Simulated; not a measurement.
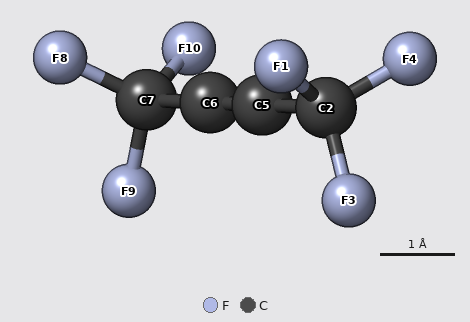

Figure 1. The input geometry (ball-and-stick view, seen at a tilt; atoms are numbered from 1 in the order of the input).

# C$_{4}$F$_{6}$: energy and gradient calculation

The run: energy and gradient calculation of C$_{4}$F$_{6}$, SMILES FC(F)(F)C#CC(F)(F)F. Method and program: SVWN5/6-31G**, RKS.

The geometry comes from this level: PBE0-D4/def2-TZVP. Figures and captions count atoms from 1; the log counts them from 0 in places.

**Input file**
```yaml
crystal:
  periodic: [false, false, false]
  atoms:
    - {symbol: F, position_ang: [-0.457930, -2.575180, -1.070930]}
    - {symbol: C, position_ang: [-0.670720, -1.314450, -1.443270]}
    - {symbol: F, position_ang: [-1.976620, -1.159370, -1.652910]}
    - {symbol: F, position_ang: [-0.038990, -1.111400, -2.597850]}
    - {symbol: C, position_ang: [-0.193560, -0.380760, -0.417380]}
    - {symbol: C, position_ang: [0.194700, 0.379780, 0.417740]}
    - {symbol: C, position_ang: [0.670770, 1.314410, 1.443280]}
    - {symbol: F, position_ang: [1.181570, 0.656410, 2.482260]}
    - {symbol: F, position_ang: [-0.326350, 2.077920, 1.886260]}
    - {symbol: F, position_ang: [1.617140, 2.112640, 0.952790]}
basis:
  gaussian:
    orbitals: 6-31G_st__st_-spherical.json
hamiltonian:
  xc: {name: SVWN5}
accuracy: high
output: {forces: true, orbitals: {seedname: orbitals}}
```

Machine: 1 thread of Arm Neoverse V2, 24 GiB of memory available, shared host.

Launch command:
```bash
dft run in.yaml --threads 1 --pin off --max-ram 3480MiB --events-out events.jsonl --progress --plain --runs-dir runs
```

**What the program printed**
```
Functional definition: SVWN5
  name "SVWN5"
  exchange = slater_x
  correlation = vwn5_c
3178 factors; integrals over basis functions are off by at most 1.4e-8 eV
mean field evaluation 1: about -20300.8644 eV, gradient 5.5e1 eV
mean field evaluation 2: about -20295.4348 eV, gradient 8.0e1 eV
mean field evaluation 4: about -20306.4418 eV, gradient 3.1e0 eV
mean field evaluation 8: about -20306.4414 eV, gradient 3.9e-2 eV
mean field evaluation 16: about -20306.4414 eV, gradient 7.5e-6 eV
mean field -20306.44135271 eV, -746.2479555119 hartree, gradient 1.3e-8 eV, S^2 0.000000; 0 other end points of the search recorded, 0 dependent functions left out
the calculation of the forces begins
reference -20306.44135437 eV, -746.2479555727 hartree; 39, 39 occupied and 101, 101 virtual orbitals, 3178 factors
Total energy: -20306.44135437 eV, -746.2479555727 hartree
Atom 0 at    -0.457930    -2.575180    -1.070930 Å, force     0.052458    -0.153981     0.099686 eV/Å
Atom 1 at    -0.670720    -1.314450    -1.443270 Å, force     0.115153     0.224844     0.247164 eV/Å
Atom 2 at    -1.976620    -1.159370    -1.652910 Å, force    -0.179976     0.062418     0.010580 eV/Å
Atom 3 at    -0.038990    -1.111400    -2.597850 Å, force     0.116558     0.069752    -0.134060 eV/Å
Atom 4 at    -0.193560    -0.380760    -0.417380 Å, force    -0.729963    -1.429352    -1.569896 eV/Å
Atom 5 at     0.194700     0.379780     0.417740 Å, force     0.729419     1.429940     1.569716 eV/Å
Atom 6 at     0.670770     1.314410     1.443280 Å, force    -0.115015    -0.224929    -0.246797 eV/Å
Atom 7 at     1.181570     0.656410     2.482260 Å, force     0.058172    -0.139594     0.115935 eV/Å
Atom 8 at    -0.326350     2.077920     1.886260 Å, force    -0.171648     0.077879     0.025340 eV/Å
Atom 9 at     1.617140     2.112640     0.952790 Å, force     0.124843     0.083022    -0.117669 eV/Å
Dipole moment:     0.000110    -0.000097     0.000024 e Å
```

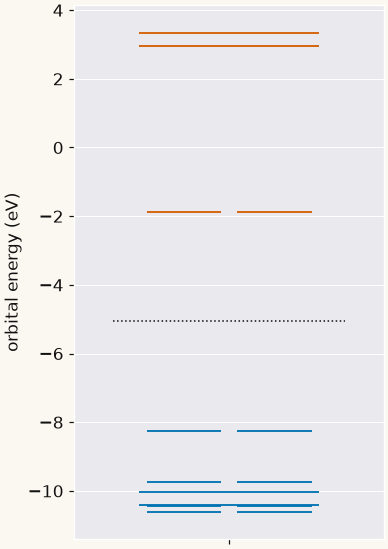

Figure 2. Orbital energies near the frontier; the dotted line parts filled from empty levels, and levels within 0.02 eV of each other stand side by side. Highest filled −8.24 eV, lowest empty −1.89 eV, 6.35 eV apart.

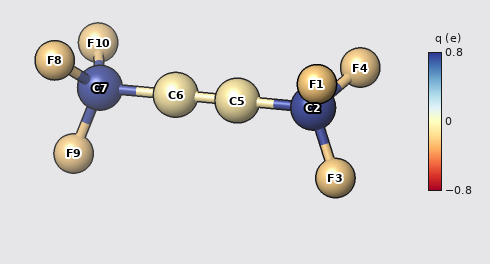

Figure 3. Mulliken charges, as the colour of each atom (ball-and-stick view, seen at a tilt; atoms are numbered from 1 in the order of the input; Mulliken charges depend strongly on the basis). By element: F −0.22 and C −0.11 to +0.76 e.

**Key numbers**

```json
{"quantity": "outcome", "value": "converged"}
{"quantity": "total energy", "value": "−746.247956 hartree"}
{"quantity": "basis functions", "value": "140"}
{"quantity": "largest force", "value": "2.245 eV/Å"}
{"quantity": "SCF solution under orbital rotations", "value": "stable"}
{"quantity": "HOMO", "value": "−8.24 eV"}
{"quantity": "LUMO", "value": "−1.89 eV"}
{"quantity": "dipole moment", "value": "0.00 D"}
{"quantity": "wall time", "value": "14 s"}
{"quantity": "peak memory", "value": "0.47 GiB"}
```
